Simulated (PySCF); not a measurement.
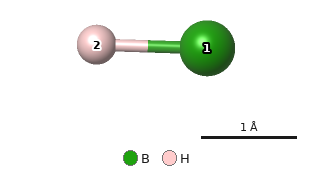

Starting structure of BH. Style: ball-and-stick. Shown from a free direction.

The start comes from GFN2-xTB.

Method: PBE0-D3(BJ)/def2-SVP geometry optimisation, gas phase (PySCF 2.14.0, density-fitted response routines).

```xyz
2

B     0.5839   -0.0030   -0.0027
H    -0.5811    0.0043   -0.0114
```

### Where does the relaxation end?

Over 3 geometry steps the energy falls by 8.12 kJ/mol. The largest moves after the best rigid fit, 0.044 Å, are those of B1 and H2. Largest moves by element: B 0.044 Å, H 0.044 Å. Some distances before and after: B1–H2 1.165 → 1.252 Å.

The structure at the end:

```xyz
2

B     0.6275   -0.0033   -0.0024
H    -0.6248    0.0045   -0.0118
```

Time and hardware: the PBE0-D3(BJ)/def2-SVP geometry optimisation behind this needed 1.4 s of wall time on one thread of Intel Xeon Platinum 8488C. Shared host.
